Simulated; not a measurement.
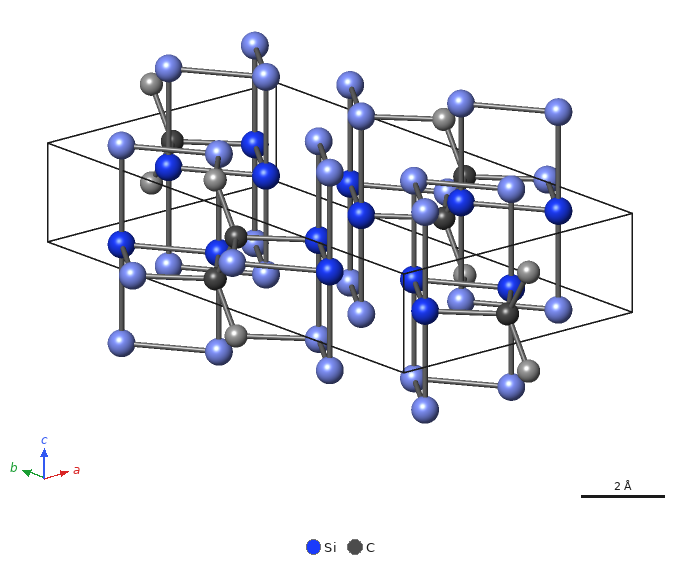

Figure 1. The input geometry (ball-and-stick view of the cell 2 times as large as that of the calculation, set on its symmetry axes, seen at an oblique angle; neighbours outside the cell are drawn fainter).

**Si3C: geometry relaxation (part 1 of 2)**

Si3C (Cmcm, 8 atoms in the cell), computed with DFT PBE, scalar-relativistic, plane waves, PAW, no spin polarisation.

The structure was made by swapping elements on the sites of another compound; it need not be a known phase. It belongs to a series of runs on one base structure; here: TmCd3 type (Cmcm, No. 63).

Input:
```yaml
crystal:
  lattice:
    - [3.6382334469, -6.679088742, 0.0]
    - [3.6382334469, 6.679088742, 0.0]
    - [0.0, 0.0, 2.5246292414]
  atoms:
    - { symbol: Si, position: [0.2076748566, 0.7923251434, 0.25] }
    - { symbol: Si, position: [0.7923251434, 0.2076748566, 0.75] }
    - { symbol: Si, position: [0.1714995867, 0.4515140796, 0.25] }
    - { symbol: Si, position: [0.8285004133, 0.5484859204, 0.75] }
    - { symbol: Si, position: [0.4515140796, 0.1714995867, 0.75] }
    - { symbol: Si, position: [0.5484859204, 0.8285004133, 0.25] }
    - { symbol: C, position: [0.4705322281, 0.5294677719, 0.25] }
    - { symbol: C, position: [0.5294677719, 0.4705322281, 0.75] }
basis:
  ecutwfc: 420
kpoints:
  mp_grid: { grid: [6, 6, 14] }
hamiltonian:
  xc: pbe
scf:
  occupations: { method: gaussian, width: 0.1 }
output:
  forces: true
  stress: true
  eigenvalues: true
relax:
  adjacent_minimum: "off"
  f_tol: 0.01
  max_steps: 80
  cell: { stress_tol: 0.05 }
```

Run as:
```bash
dft run input.yaml --threads 1 --pin off --max-ram 2560MiB --backend cpu --events-out ev --progress --plain --runs-dir out
```

What the program printed:
```
Engine: dft, x86_64-unknown-linux-gnu
Pseudopotentials: kind: paw
Pseudopotential: Si, paw, valence charge 4, recommended cutoff 420 eV (normal), Si.paw
Pseudopotential: C, paw, valence charge 4, recommended cutoff 420 eV (normal), C.paw
Functional definition: PBE
  parameter kappa = 0.804
  parameter beta = 0.06672455060314922
  exchange = pbe_x(kappa = kappa, mu = beta*pi^2/3)
  correlation = pbe_c(beta = beta)
Crystal: 8 atoms, lattice volume = 122.697 Å³
Basis set: ecut = 420 eV, 2383 PW (Γ), exchange–correlation on 108×108×36 points (8 copies of the dense FFT grid, shifted against one another)
Bands: 24, of which v1, the nominal top of the filled ones, is band 16 counted from 1 (15 counted from 0)
Symmetry: 8 space group operations
Space group: Cmcm (ITA 63), of the structure as read, at distance tolerance 5.0e-5 Å
k-points: 104 of 504
Non-local potential: Si, projectors of the file, l = 0: 2, l = 1: 2, l = 2: 2
Non-local potential: C, projectors of the file, l = 0: 2, l = 1: 2, l = 2: 1
PAW form: soft (Blöchl's): semilocal exchange-correlation on the pseudo side does not see the compensation charge
PAW one-centre angular grid: Si, 110 points (default); XC on 64 Gauss nodes
PAW one-centre angular grid: C, 110 points (default); XC on 64 Gauss nodes
Initial density: superposition of atomic densities (neutral atoms: chi_scale 0, normalization atom), corrected by the library's trained network
Initial wavefunctions: pseudopotential atomic-orbital guess
Functional: x = pbe(κ = 0.804, μ = 0.2195149727645171), c = pbe(β = 0.06672455060314922)
SCF iter   1: F=—  HF=-4312.096748 eV  |F-HF|=—  |Δ(HF+E_count)|=         —  Δρ=4.61e-3  dr2=3.81e-2  ethr=1.77e-3  ⟨swp⟩=8.4  Hψ=15740  notcnv=0  defer=4
preconditioner: auto → LDOS  [metal: Δε(μ)=0.005 eV  Ē_g=8.941 eV  σ=0.100 eV  W_gap=0.03  n_scr=18 (ndim 8)  ℏωp=19.0 eV  f_vac=0.030  D(μ)=2.64/eV (n_scr^D=18)  β→1.0]
SCF iter   2: F=—  HF=-4312.095253 eV  |F-HF|=—  |Δ(HF+E_count)|=   1.50e-3  Δρ=1.61e-3  dr2=5.95e-3  ethr=1.19e-4  ⟨swp⟩=2.5  Hψ=4954  notcnv=0  defer=50
SCF iter   3: F=—  HF=-4312.094445 eV  |F-HF|=—  |Δ(HF+E_count)|=   8.08e-4  Δρ=5.88e-4  dr2=1.95e-3  ethr=1.86e-5  ⟨swp⟩=2.1  Hψ=3574  notcnv=0  defer=50
SCF iter   4: F=—  HF=-4312.094090 eV  |F-HF|=—  |Δ(HF+E_count)|=   3.55e-4  Δρ=1.83e-4  dr2=9.38e-5  ethr=6.09e-6  ⟨swp⟩=2.3  Hψ=3214  notcnv=0  defer=50
SCF iter   5: F=—  HF=-4312.094129 eV  |F-HF|=—  |Δ(HF+E_count)|=   3.93e-5  Δρ=4.13e-5  dr2=1.07e-5  ethr=2.93e-7  ⟨swp⟩=2.2  Hψ=3563  notcnv=0  defer=51
SCF iter   6: F=—  HF=-4312.094131 eV  |F-HF|=—  |Δ(HF+E_count)|=   2.20e-6  Δρ=7.62e-6  dr2=2.04e-7  ethr=3.35e-8  ⟨swp⟩=2.1  Hψ=3517  notcnv=0  defer=50
SCF iter   7: F=-4312.094132 eV  HF=-4312.094132 eV  |F-HF|=5.36e-9  |Δ(HF+E_count)|=   8.80e-8  Δρ=1.49e-6  dr2=3.39e-9  ethr=3.13e-10  ⟨swp⟩=11.0  Hψ=13810  notcnv=0
SCF 1 converged in 7 iterations: F = -4312.094132 eV  dr2 = 3.39e-9
  greatest PAW one-centre occupation: 0.659 electrons in one spin orbital (limit 2), on the Si atom at site 1 (counted from 0), in its partial waves of l = 0
relax step   1: F+E_penalty+E_count = -4312.09413158 eV  Δ(F+E_penalty+E_count) = +0.000e0 eV  max|allowed force component| = 8.558e-2 eV/Å  Δτ_max = 0.0000 Å  P = -0.087 GPa  Ω = 122.697 Å³  (7 SCF iters, dr2 threshold 1.00e-7 eV, accepted)
Crystal: 8 atoms, lattice volume = 122.429 Å³
Basis set: ecut = 420 eV, 2375 PW (Γ), exchange–correlation on 108×108×36 points (8 copies of the dense FFT grid, shifted against one another)
Initial density: handed on by an earlier stage of this run
Initial wavefunctions: those handed on with the density
iter 1 solved again at ethr=1.61e-6 eV; its pass at ethr=3.10e-3 eV (dr2=5.14e-4 eV) is discarded
SCF iter   1: F=—  HF=-4312.095280 eV  |F-HF|=—  |Δ(HF+E_count)|=         —  Δρ=4.34e-4  dr2=5.12e-4  ethr=1.61e-6  ⟨swp⟩=2.5  Hψ=14564  notcnv=0
preconditioner: auto → LDOS  [metal: Δε(μ)=0.005 eV  Ē_g=8.960 eV  σ=0.100 eV  W_gap=0.03  n_scr=18 (ndim 8)  ℏωp=19.0 eV  f_vac=0.036  D(μ)=2.59/eV (n_scr^D=14)  β→1.0]
SCF iter   2: F=—  HF=-4312.095207 eV  |F-HF|=—  |Δ(HF+E_count)|=   7.29e-5  Δρ=1.85e-4  dr2=1.06e-4  ethr=1.60e-6  ⟨swp⟩=2.4  Hψ=3809  notcnv=0
SCF iter   3: F=—  HF=-4312.095207 eV  |F-HF|=—  |Δ(HF+E_count)|=   9.92e-8  Δρ=3.90e-5  dr2=6.10e-6  ethr=3.31e-7  ⟨swp⟩=2.1  Hψ=3834  notcnv=0
SCF iter   4: F=-4312.095206 eV  HF=-4312.095206 eV  |F-HF|=1.25e-7  |Δ(HF+E_count)|=   1.26e-6  Δρ=8.33e-6  dr2=2.90e-7  ethr=1.43e-9  ⟨swp⟩=5.2  Hψ=13438  notcnv=0
SCF 2 converged in 4 iterations: F = -4312.095206 eV  dr2 = 2.90e-7
  greatest PAW one-centre occupation: 0.659 electrons in one spin orbital (limit 2), on the Si atom at site 5 (counted from 0), in its partial waves of l = 0
relax step   2: F+E_penalty+E_count = -4312.09520585 eV  Δ(F+E_penalty+E_count) = -1.074e-3 eV  max|allowed force component| = 1.249e-2 eV/Å  Δτ_max = 0.0058 Å  P = -0.018 GPa  Ω = 122.429 Å³  energy of the carried Pulay correction = +1.735e-4 eV  (4 SCF iters, dr2 threshold 4.58e-7 eV, accepted)
Crystal: 8 atoms, lattice volume = 122.132 Å³
Basis set: ecut = 420 eV, 2367 PW (Γ), exchange–correlation on 108×108×36 points (8 copies of the dense FFT grid, shifted against one another)
iter 1 solved again at ethr=2.03e-6 eV; its pass at ethr=3.10e-3 eV (dr2=6.48e-4 eV) is discarded
SCF iter   1: F=—  HF=-4312.095815 eV  |F-HF|=—  |Δ(HF+E_count)|=         —  Δρ=5.13e-4  dr2=6.46e-4  ethr=2.03e-6  ⟨swp⟩=2.8  Hψ=15035  notcnv=0
preconditioner: auto → LDOS  [metal: Δε(μ)=0.009 eV  Ē_g=8.968 eV  σ=0.100 eV  W_gap=0.05  n_scr=18 (ndim 8)  ℏωp=19.0 eV  f_vac=0.035  D(μ)=2.54/eV (n_scr^D=14)  β→1.0]
SCF iter   2: F=—  HF=-4312.095725 eV  |F-HF|=—  |Δ(HF+E_count)|=   8.95e-5  Δρ=2.13e-4  dr2=1.54e-4  ethr=2.02e-6  ⟨swp⟩=2.3  Hψ=3653  notcnv=0
SCF iter   3: F=—  HF=-4312.095693 eV  |F-HF|=—  |Δ(HF+E_count)|=   3.26e-5  Δρ=5.95e-5  dr2=1.35e-5  ethr=4.80e-7  ⟨swp⟩=2.1  Hψ=3827  notcnv=0
SCF iter   4: F=—  HF=-4312.095711 eV  |F-HF|=—  |Δ(HF+E_count)|=   1.84e-5  Δρ=1.29e-5  dr2=9.09e-7  ethr=4.22e-8  ⟨swp⟩=2.4  Hψ=3850  notcnv=0
SCF iter   5: F=—  HF=-4312.095711 eV  |F-HF|=—  |Δ(HF+E_count)|=   8.60e-8  Δρ=4.55e-6  dr2=4.61e-8  ethr=2.84e-9  ⟨swp⟩=2.3  Hψ=3683  notcnv=0
SCF iter   6: F=-4312.095711 eV  HF=-4312.095711 eV  |F-HF|=1.53e-9  |Δ(HF+E_count)|=   3.83e-8  Δρ=1.34e-6  dr2=8.57e-9  ethr=6.34e-11  ⟨swp⟩=6.1  Hψ=11158  notcnv=0
SCF 3 converged in 6 iterations: F = -4312.095711 eV  dr2 = 8.57e-9
relax step   3: F+E_penalty+E_count = -4312.09571110 eV  Δ(F+E_penalty+E_count) = -5.053e-4 eV  max|allowed force component| = 2.191e-2 eV/Å  Δτ_max = 0.0097 Å  P = +0.028 GPa  Ω = 122.132 Å³  energy of the carried Pulay correction = +3.665e-4 eV  (6 SCF iters, dr2 threshold 2.03e-8 eV, accepted)
Crystal: 8 atoms, lattice volume = 122.119 Å³
iter 1 solved again at ethr=6.40e-8 eV; its pass at ethr=3.10e-3 eV (dr2=2.05e-5 eV) is discarded
SCF iter   1: F=—  HF=-4312.095733 eV  |F-HF|=—  |Δ(HF+E_count)|=         —  Δρ=1.13e-4  dr2=2.16e-5  ethr=6.40e-8  ⟨swp⟩=3.1  Hψ=15330  notcnv=0
preconditioner: auto → LDOS  [metal: Δε(μ)=0.007 eV  Ē_g=8.969 eV  σ=0.100 eV  W_gap=0.04  n_scr=18 (ndim 8)  ℏωp=19.0 eV  f_vac=0.035  D(μ)=2.55/eV (n_scr^D=14)  β→1.0]
SCF iter   2: F=—  HF=-4312.095752 eV  |F-HF|=—  |Δ(HF+E_count)|=   1.84e-5  Δρ=5.31e-5  dr2=1.05e-5  ethr=6.40e-8  ⟨swp⟩=2.3  Hψ=3846  notcnv=0
SCF iter   3: F=—  HF=-4312.095749 eV  |F-HF|=—  |Δ(HF+E_count)|=   2.45e-6  Δρ=1.42e-5  dr2=7.45e-7  ethr=3.28e-8  ⟨swp⟩=2.1  Hψ=3545  notcnv=0
SCF iter   4: F=-4312.095749 eV  HF=-4312.095749 eV  |F-HF|=1.25e-9  |Δ(HF+E_count)|=   1.60e-7  Δρ=2.58e-6  dr2=1.28e-8  ethr=9.37e-11  ⟨swp⟩=4.5  Hψ=12088  notcnv=0
SCF 4 converged in 4 iterations: F = -4312.095749 eV  dr2 = 1.28e-8
relax step   4: F+E_penalty+E_count = -4312.09574913 eV  Δ(F+E_penalty+E_count) = -3.803e-5 eV  max|allowed force component| = 1.755e-2 eV/Å  Δτ_max = 0.0022 Å  P = -0.005 GPa  Ω = 122.119 Å³  energy of the carried Pulay correction = +3.750e-4 eV  (4 SCF iters, dr2 threshold 3.00e-8 eV, accepted)
Crystal: 8 atoms, lattice volume = 122.096 Å³
iter 1 solved again at ethr=9.48e-9 eV; its pass at ethr=3.10e-3 eV (dr2=3.03e-6 eV) is discarded
SCF iter   1: F=—  HF=-4312.095752 eV  |F-HF|=—  |Δ(HF+E_count)|=         —  Δρ=5.15e-5  dr2=3.35e-6  ethr=9.48e-9  ⟨swp⟩=2.1  Hψ=14188  notcnv=0
preconditioner: auto → LDOS  [metal: Δε(μ)=0.005 eV  Ē_g=8.970 eV  σ=0.100 eV  W_gap=0.03  n_scr=18 (ndim 8)  ℏωp=19.0 eV  f_vac=0.035  D(μ)=2.55/eV (n_scr^D=14)  β→1.0]
SCF iter   2: F=—  HF=-4312.095772 eV  |F-HF|=—  |Δ(HF+E_count)|=   2.00e-5  Δρ=2.07e-5  dr2=1.06e-6  ethr=9.48e-9  ⟨swp⟩=2.0  Hψ=4123  notcnv=0
SCF iter   3: F=—  HF=-4312.095772 eV  |F-HF|=—  |Δ(HF+E_count)|=   2.46e-7  Δρ=5.06e-6  dr2=1.39e-7  ethr=3.31e-9  ⟨swp⟩=2.0  Hψ=3787  notcnv=0
SCF iter   4: F=-4312.095772 eV  HF=-4312.095772 eV  |F-HF|=7.14e-10  |Δ(HF+E_count)|=   2.92e-8  Δρ=1.20e-6  dr2=4.60e-9  ethr=6.01e-11  ⟨swp⟩=3.5  Hψ=10182  notcnv=0
the search or the solves at the SCF's close seem to have found levels that the self-consistency loop had missed (the run counts 1). By its estimate they hold under 1e-12 electrons; where the run keeps them, the occupations were computed again with them
SCF 5 converged in 4 iterations: F = -4312.095772 eV  dr2 = 4.60e-9
relax step   5: F+E_penalty+E_count = -4312.09577180 eV  Δ(F+E_penalty+E_count) = -2.267e-5 eV  max|allowed force component| = 4.389e-3 eV/Å  Δτ_max = 0.0003 Å  P = +0.002 GPa  Ω = 122.096 Å³  energy of the carried Pulay correction = +3.896e-4 eV  (4 SCF iters, dr2 threshold 1.92e-8 eV, accepted)
Initial wavefunctions: pseudopotential atomic-orbital guess (no wavefunctions were taken with the density)
iter 1 solved again at ethr=4.24e-7 eV; its pass at ethr=3.10e-3 eV (dr2=1.36e-4 eV) is discarded
SCF iter   1: F=—  HF=-4312.095364 eV  |F-HF|=—  |Δ(HF+E_count)|=         —  Δρ=1.54e-5  dr2=5.06e-8  ethr=4.24e-7  ⟨swp⟩=3.5  Hψ=22441  notcnv=0
eigensolver tolerance schedule: the retry pair's looser diagonalisation over-reported the residual by 2680.41 of it (diagonalisation noise at 0.58 of the residual, at the tolerance the schedule requests for it); recorded, not acted on — ethr = c·dr2/N_el stays at c = 1.0e-1
preconditioner: auto → LDOS  [metal: Δε(μ)=0.006 eV  Ē_g=8.970 eV  σ=0.100 eV  W_gap=0.03  n_scr=18 (ndim 8)  ℏωp=19.0 eV  f_vac=0.035  D(μ)=2.55/eV (n_scr^D=14)  β→1.0]
SCF iter   2: F=—  HF=-4312.095384 eV  |F-HF|=—  |Δ(HF+E_count)|=   1.99e-5  Δρ=2.94e-6  dr2=1.03e-8  ethr=1.58e-10  ⟨swp⟩=3.2  Hψ=5732  notcnv=0
SCF iter   3: F=—  HF=-4312.095384 eV  |F-HF|=—  |Δ(HF+E_count)|=   1.63e-9  Δρ=6.30e-7  dr2=5.36e-10  ethr=3.21e-11  ⟨swp⟩=2.2  Hψ=4016  notcnv=0
SCF iter   4: F=—  HF=-4312.095384 eV  |F-HF|=—  |Δ(HF+E_count)|=  1.86e-10  Δρ=2.68e-7  dr2=4.35e-10  ethr=1.00e-12  ⟨swp⟩=8.4  Hψ=12578  notcnv=0
SCF iter   5: F=-4312.095384 eV  HF=-4312.095384 eV  |F-HF|=2.09e-11  |Δ(HF+E_count)|=  8.46e-11  Δρ=7.37e-8  dr2=3.17e-11  ethr=1.00e-12  ⟨swp⟩=3.8  Hψ=9723  notcnv=0
SCF 6 converged in 5 iterations: F = -4312.095384 eV  dr2 = 3.17e-11
relax step   6: F+E_penalty+E_count = -4312.09538363 eV  Δ(F+E_penalty+E_count) = +3.882e-4 eV  max|allowed force component| = 4.340e-3 eV/Å  Δτ_max = 0.0000 Å  P = -0.003 GPa  Ω = 122.096 Å³  stress off target by 1.18e-2 GPa  SCF on the basis re-selected at this cell (its energy is not comparable with the rows above)  (5 SCF iters)
```

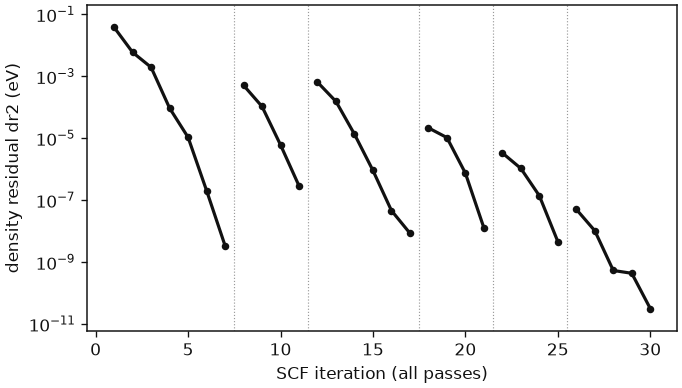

Figure 2. Convergence of the self-consistent field: density residual dr2 against the SCF iteration. The dotted lines part the SCF passes of the relaxation: geometry steps, rejected trials and re-solves on a re-selected basis. The 6 passes take 4 to 7 iterations each, 30 in all.

Run time: the PBE cell relaxation behind this (8 atoms in its input) took 1.7 min of wall time on one thread of Intel Xeon Platinum 8488C (Sapphire Rapids), with a peak memory of 0.59 GiB. The host was shared, and the program was a development build.
